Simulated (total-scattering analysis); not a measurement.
# Cooling Zr: from the melt to an amorphous solid

Shown are three simulated samples of Zr that differ in temperature. The method: classical molecular dynamics, EAM Zr potential (Mendelev and Ackland, Philos. Mag. Lett. 87, 349 (2007)). Each curve is an average over some 8 ps. The melt was made from a random start and cooled at 100 K/ps.

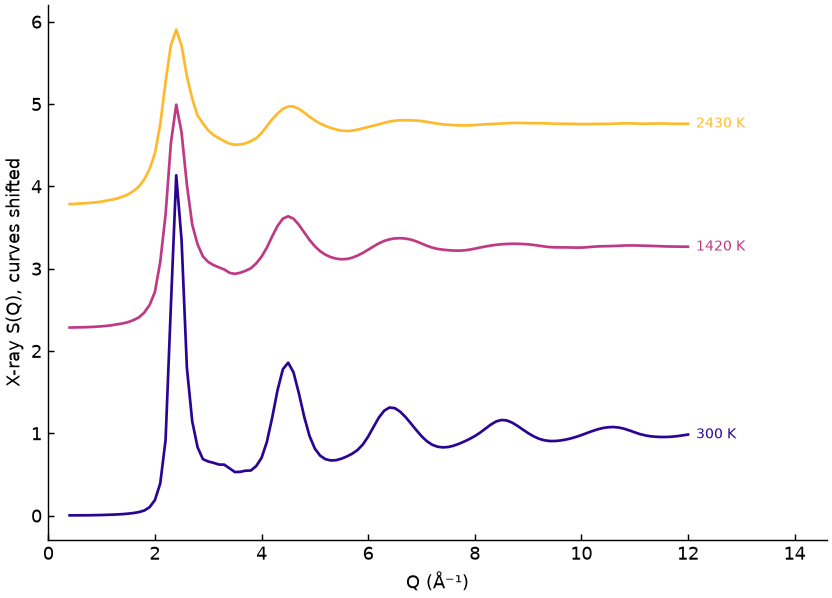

| temperature (K) | density (g/cm³) | highest peak of S(Q) (Å⁻¹) | S there |
| --- | --- | --- | --- |
| 300 | 6.41 | 2.42 | 4.18 |
| 1420 | 6.17 | 2.40 | 2.72 |
| 2430 | 5.94 | 2.40 | 2.14 |

On cooling from 2430 to 300 K the highest peak of S(Q) grows from 2.14 to 4.18: the colder the sample, the sharper its local order. The hottest sample is 7.4 % less dense than the coldest. At 300 K the atoms hardly diffuse any more, yet the curve still looks like a liquid's: broad waves and no sharp lines. That is what marks an amorphous solid. So fast a quench leaves no time for crystals; at ordinary rates they may well form.

The run (LAMMPS, dynamics of 37434 steps in all, Zr, 1000 atoms) took 53 s on 1 thread of Intel Xeon 6975P-C (Granite Rapids), shared host.
